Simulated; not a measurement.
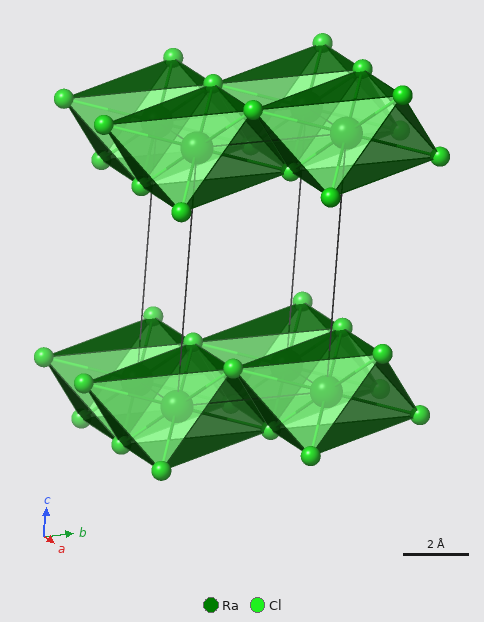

**Figure 1.** The input geometry (polyhedral view of the cell of the calculation, set on other vectors, seen slightly off an axis; polyhedra are completed across the faces of the cell).

**Single-point calculation, with input and output: RaCl₂**

RaCl₂ (3 atoms in the cell), computed with DFT PBEsol, scalar-relativistic, plane waves, PAW, no spin polarisation.

The structure was built on a prototype by a generator; it need not be a known phase. It belongs to a series of runs on one base structure; here: atom 2 (Cl) moved 0.08 A along x. Figures and captions count atoms from 1; the log counts them from 0 in places.

### The input
```yaml
crystal:
  lattice:
    - [2.4447318959, 1.4114666182, 8.4919923979]
    - [-2.4447318959, 1.4114666182, 8.4919923979]
    - [0.0, -2.8229332364, 8.4919923979]
  atoms:
    - { symbol: Ra, position: [0.0, 0.0, 0.0] }
    - { symbol: Cl, position: [0.2968427507, 0.2641193261, 0.2804810384] }
    - { symbol: Cl, position: [0.7195189616, 0.7195189616, 0.7195189616] }
basis:
  ecutwfc: 600
  ecutrho_ratio: 5
kpoints:
  mp_grid: { grid: [6, 6, 6] }
hamiltonian:
  xc: pbesol
scf:
  occupations: { method: gaussian, width: 0.05 }
output:
  forces: true
  stress: true
  eigenvalues: true
  write_density: true
  write_potential: true
  elf: true
  volumetric_format: npy
```

Hardware: 4 threads of Arm Neoverse V1, 24 GiB of memory available, shared host.

Command:
```bash
dft run input.yaml --threads 4 --pin off --max-ram 4096MiB --backend cpu --events-out ev --progress --plain --runs-dir out
```

### Output
```
basis.fft_grid_basis auto: the FFT boxes are laid along the combinations [[1, -1, 0], [0, 1, 0], [0, -1, 1]] of the cell's own vectors, 4.889, 8.949 and 4.889 Å long. The dense box has 45×80×45 points. Along the cell's own vectors, as sized, it would have 80×80×80, 3.16 times as many. basis.fft_grid_basis: typed keeps the cell's own vectors: state it where this run's energies or levels are differenced outside the engine with another run's, or held beside a run that keeps those vectors. Those combinations have planes normal to reciprocal vector 3, as the cell's own vectors have. Each planar average written beside output.write_density, output.write_potential has a row for each plane of the box: 45. The volumetric files lie along those combinations, not along the cell's own vectors: a cube or XSF file states them, and fields.json those of NumPy files.
Engine: dft, aarch64-unknown-linux-gnu
Pseudopotentials: kind: paw
Pseudopotential: Ra, paw, valence charge 20, recommended cutoff 540 eV (normal), Ra.paw
Pseudopotential: Cl, paw, valence charge 7, recommended cutoff 420 eV (normal), Cl.paw
Functional definition: PBEsol
  exchange = pbesol_x
  correlation = pbesol_c
Crystal: 3 atoms, lattice volume = 175.818 Å³
Basis set: ecut = 600 eV, 5859 PW (Γ), FFT grids on a1−a2, a2, −a2+a3, exchange–correlation on 90×160×90 points (8 copies of the dense FFT grid, shifted against one another)
Bands: 21, of which v1, the nominal top of the filled ones, is band 17 counted from 1 (16 counted from 0)
Symmetry: 1 space group operations
Space group: P1 (ITA 1), of the structure as read, at distance tolerance 5.6e-5 Å
k-points: 112 of 216 (time reversal used)
Non-local potential: Ra, projectors of the file, l = 0: 3, l = 1: 3, l = 2: 3, l = 3: 3
Non-local potential: Cl, projectors of the file, l = 0: 2, l = 1: 2, l = 2: 2
PAW form: soft (Blöchl's): semilocal exchange-correlation on the pseudo side does not see the compensation charge
PAW frozen core: Ra, regenerated for the run's functional, and the local potential with it (the file was generated under x = pbe(κ = 0.804, μ = 0.2195149727645171), c = pbe(β = 0.06672455060314922))
PAW frozen core: Cl, regenerated for the run's functional, and the local potential with it (the file was generated under x = pbe(κ = 0.804, μ = 0.2195149727645171), c = pbe(β = 0.06672455060314922))
PAW one-centre angular grid: Ra, 590 points (default); XC on 64 Gauss nodes
PAW one-centre angular grid: Cl, 110 points (default); XC on 64 Gauss nodes
Initial density: superposition of atomic densities (chi_scale 0.1, normalization cell, long waves kept (reshape's long-wave potential 0.16 eV rms))
Initial wavefunctions: pseudopotential atomic-orbital guess
Functional: x = pbesol(κ = 0.804, μ = 0.12345679012345678), c = pbesol(β = 0.046)
SCF iter   1: F=—  HF=-17317.525185 eV  |F-HF|=—  |Δ(HF+E_count)|=         —  Δρ=4.47e-2  dr2=9.32e0  ethr=3.10e-3  ⟨swp⟩=13.2  Hψ=18873  notcnv=0
preconditioner: auto → Resta (q_TF=auto, 2.075 Å⁻¹)  ε∞=2.4  [insulator: Δε(μ)=4.004 eV  Ē_g=11.102 eV  σ=0.050 eV  W_gap=1.00  n_scr=28 (ndim 8)  ℏωp=13.1 eV  f_vac=0.365  D(μ)=0.00/eV (n_scr^D=0)  ε∞_Penn≈2.4]
SCF iter   2: F=—  HF=-17314.444407 eV  |F-HF|=—  |Δ(HF+E_count)|=    3.08e0  Δρ=1.25e-2  dr2=8.23e-1  ethr=3.10e-3  ⟨swp⟩=5.5  Hψ=7288  notcnv=0
SCF iter   3: F=—  HF=-17314.129056 eV  |F-HF|=—  |Δ(HF+E_count)|=   3.15e-1  Δρ=5.55e-3  dr2=1.35e-1  ethr=2.42e-3  ⟨swp⟩=5.8  Hψ=5578  notcnv=0  defer=9
SCF iter   4: F=—  HF=-17314.098115 eV  |F-HF|=—  |Δ(HF+E_count)|=   3.09e-2  Δρ=1.45e-3  dr2=6.54e-3  ethr=3.98e-4  ⟨swp⟩=6.1  Hψ=5838  notcnv=0  defer=14
SCF iter   5: F=—  HF=-17314.103242 eV  |F-HF|=—  |Δ(HF+E_count)|=   5.13e-3  Δρ=3.86e-4  dr2=5.62e-4  ethr=1.92e-5  ⟨swp⟩=2.2  Hψ=3793  notcnv=0  defer=2
SCF iter   6: F=—  HF=-17314.103907 eV  |F-HF|=—  |Δ(HF+E_count)|=   6.65e-4  Δρ=8.12e-5  dr2=1.95e-5  ethr=1.65e-6  ⟨swp⟩=2.4  Hψ=3718  notcnv=0  defer=1
SCF iter   7: F=—  HF=-17314.104019 eV  |F-HF|=—  |Δ(HF+E_count)|=   1.12e-4  Δρ=3.78e-5  dr2=3.06e-6  ethr=5.74e-8  ⟨swp⟩=2.2  Hψ=4077  notcnv=0  defer=2
SCF iter   8: F=—  HF=-17314.104018 eV  |F-HF|=—  |Δ(HF+E_count)|=   8.92e-7  Δρ=7.31e-6  dr2=1.89e-7  ethr=9.01e-9  ⟨swp⟩=2.9  Hψ=4159  notcnv=0  defer=1
SCF iter   9: F=-17314.104018 eV  HF=-17314.104018 eV  |F-HF|=3.51e-9  |Δ(HF+E_count)|=   1.69e-7  Δρ=2.25e-6  dr2=1.09e-8  ethr=2.94e-10  ⟨swp⟩=16.6  Hψ=24990  notcnv=0
SCF 1 converged in 9 iterations: F = -17314.104018 eV  dr2 = 1.09e-8
  greatest PAW one-centre occupation: 0.994 electrons in one spin orbital (limit 2), on the Ra atom at site 0 (counted from 0), in its partial waves of l = 2
```

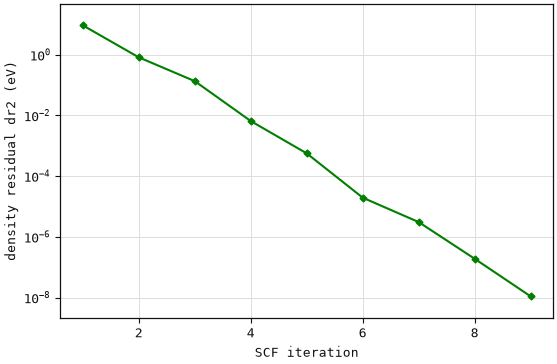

**Figure 2.** Convergence of the self-consistent field: density residual dr2 against the SCF iteration. The residual falls at every step.

```
WARN: The output density's exchange-correlation potential varies sharply where the density is thin. Do not read a vacuum level from v_tot or v_xc, or from such a field of the output density. On a cell that repeats whose density bears no net charge and no dipole along the vacuum's axis use v_es (v_loc + v_h of the components); under efield.dipole_correction with no amplitude use v_es + v_field, which holds any external_charges[].barrier, or the levels of the report's work_function block, which leave it out; under a non-zero efield.amplitude the vacuum is tilted and has no level; on a cell that repeats and bears such a dipole with no correction it is tilted too, and efield.dipole_correction with no amplitude gives each side of its ramp a level where efield: is served; in a cell that repeats whose density bears a net charge (total_charge, or a fill off its count) it is curved and has none; of a slab under crystal.periodic whose density bears no net charge use v_es, which has a level on each side, short of where the two are joined; of another it falls or rises all the way out and has none; of a slab beside external_charges read slab_vacuum_level instead, which it has where they leave it neutral. The grid or the basis barely resolves most such structure, and the values can differ between equally converged runs; as a rule a tighter scf.convergence.dr2_threshold does not remove it. Where the density itself ripples (under the LDA too) a higher basis.ecutwfc lessens it. The files hold the spikes' plane waves up to the density's cutoff. Files: v_tot_of_output_density and the like, and their columns of v_z.tsv (output.write_potential); v_xc_of_output_density and the like, and their columns of v_comp_z.tsv (output.write_potential_components). Measured: with its Gaussian average of σ = 0.25 Å subtracted twice, the exchange-correlation potential is over 0.1 eV at 16205 of the grid points where the equally averaged density (valence and model cores) is under 1e-3 e/Å³, and 2.40 eV at the most among them, at an averaged density of 8.2e-5 e/Å³. The input density's (outcome.potential() and, of a run that writes arrays, v_tot and v_xc) is over 0.1 eV, so measured, at 16235 points of its own thin density, 2.57 eV at the most. See output.write_potential in the manual, Limitations
SCF converged after 9 iterations
Free energy (F): -17314.104018 eV
Harris-Foulkes:  -17314.104018 eV  (|F-HF|=3.51e-9)
Internal energy: -17314.104018 eV  (E = F + TS)
E sigma→0 (E₀):  -17314.104018 eV
Fermi energy:    1.573781 eV
--- Per-component energies (eV) ---
  E_band       = -797.411544
  E_kinetic    = 648.071478
  E_local      = -6030.012347  (includes V_loc(G=0)·N_el)
  E_nonlocal   = 546.231467
  E_hartree    = 2447.317355
  E_xc         = -806.684370
  E_vxc        = -439.353941  (∫ρ·V_xc dr)
  E_paw        = -12543.648252  (= ΣΔE_a)
  E_vpaw       = -416.985748  (= ΣTr[D̂ρ^β])
  E_aug_tail   = 0.000238  (compensation charges beyond the density's cutoff)
  E_ewald      = -1575.754665
  E_core_change = 0.375079  (= ΣΔE_core)
  E_smearing   = -0.000000  (= −TS)
  E_closure    = 0.000000  (closes the sum)
  Σ components = -17314.104018   (vs F -17314.104018, Δ=0.00e0)
--- Forces (eV/Å), atoms counted from 1 ---
  atom   1  Ra     0.13989947     0.01493979     0.01494559
  atom   2  Cl    -0.18268432    -0.01523194    -0.02092795
  atom   3  Cl     0.04277750     0.00029458     0.00595915
  max |Σ_I F_I| component: 2.32e-5 eV/Å
--- Stress (GPa, compression-positive) ---
        0.071376       0.188976       0.276170
        0.188976       0.049066       0.019037
        0.276170       0.019037       0.009467
  P = ⅓ Tr σ = 0.0433 GPa (0.433 kbar)
--- Band table (eV; the first three rows and the last of 112) ---
  k-point 0: bands = ["-61.5337", "-61.5245", "-61.5207", "-61.4951", "-61.4946", "-27.6023", "-13.2382", "-13.2277", "-9.3396", "-9.3168", "-9.1481", "-2.1082", "-2.0895", "-1.9522", "-1.1651", "-1.1221", "-1.0967", "4.1774", "5.7313", "5.8096", "6.7448"]
  k-point 1: bands = ["-61.5337", "-61.5245", "-61.5207", "-61.4951", "-61.4946", "-27.5991", "-13.2974", "-13.2101", "-9.3632", "-9.2867", "-9.1919", "-2.0087", "-1.9745", "-1.9301", "-1.2333", "-1.1532", "-1.0915", "4.6070", "5.5140", "6.0194", "6.6390"]
  k-point 2: bands = ["-61.5337", "-61.5245", "-61.5207", "-61.4951", "-61.4946", "-27.5927", "-13.4110", "-13.1723", "-9.4400", "-9.4082", "-9.0653", "-2.1293", "-1.7976", "-1.6146", "-1.2497", "-1.1984", "-1.0619", "5.1489", "5.6403", "6.3129", "6.6683"]
  k-point 111: bands = ["-61.5337", "-61.5245", "-61.5207", "-61.4951", "-61.4946", "-27.6023", "-13.2379", "-13.2280", "-9.3396", "-9.3168", "-9.1480", "-2.1076", "-2.0889", "-1.9338", "-1.1894", "-1.1250", "-1.1005", "4.5897", "5.6264", "5.7369", "5.8156"]
```

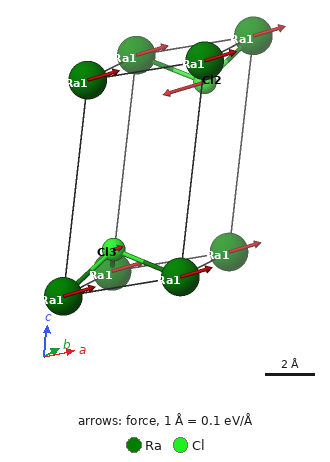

**Figure 3.** Forces on the atoms as red arrows (ball-and-stick view of the cell of the calculation, set on other vectors, seen slightly off an axis; atoms are numbered from 1 in the order of the input). The largest act on Cl2 (0.18 eV/Å); Ra1 (0.14 eV/Å). The geometry is not a stationary point of this energy.

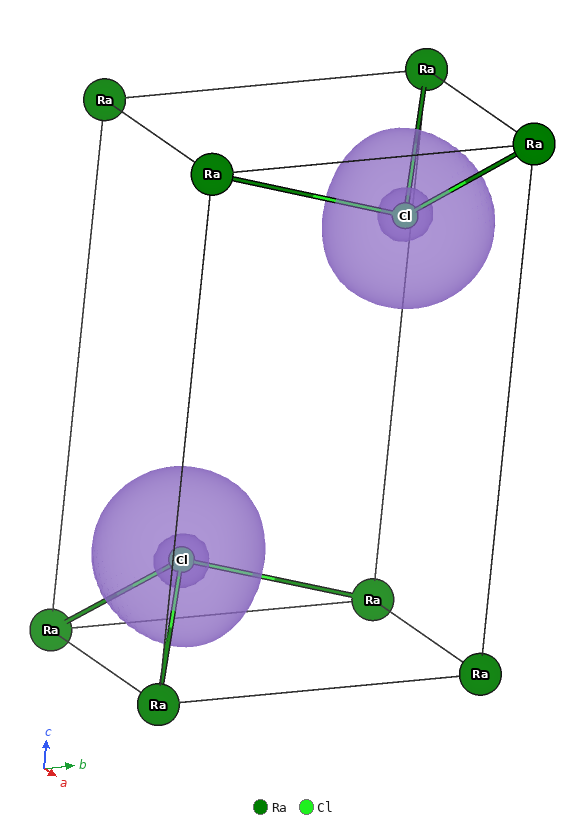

**Figure 4.** Isosurface of the electron localisation function at 0.7 (purple), seen slightly off an axis. Only the valence region is drawn (cores and ρ < 0.01 e/Å³ removed). Sticks mark near contacts. The outline is the cell set on symmetry axes. Values along the shortest contacts: Ra–Cl (3.13 Å): the ELF is about 0.15 at the midpoint, which marks ionic bonding with no shared pair. Core electrons are frozen (PAW), so the fields are smoothed inside the atomic spheres.

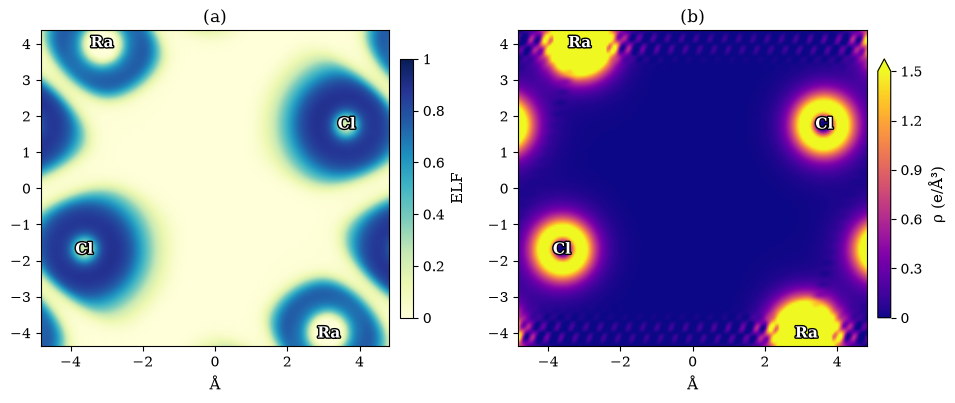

**Figure 5.** (a) ELF; (b) valence pseudo-density on the (11̄0) plane of the conventional cell. The plane passes through Ra and Cl nuclei. The density dies away to nearly zero in the voids. The strong features right at Ra lie inside the PAW spheres (semicore, d or f shells) and say nothing about bonding.

### Summary

```tsv
quantity	value
outcome	converged
space group (tolerance 0.01 Å)	P1 (1)
electrons treated	34
free energy	−17314.1040 eV
Fermi energy	1.574 eV
gap on the k-point mesh	5.21 eV
pressure	0.04 GPa
largest force (length of the vector)	0.185 eV/Å
wall time	30 s (CPU time 1.9 min)
peak memory	1.2 GiB
```

### Remarks

The program warns: the exchange-correlation potential is rough where the density is thin. Spin–orbit coupling is left out, which matters for Ra.
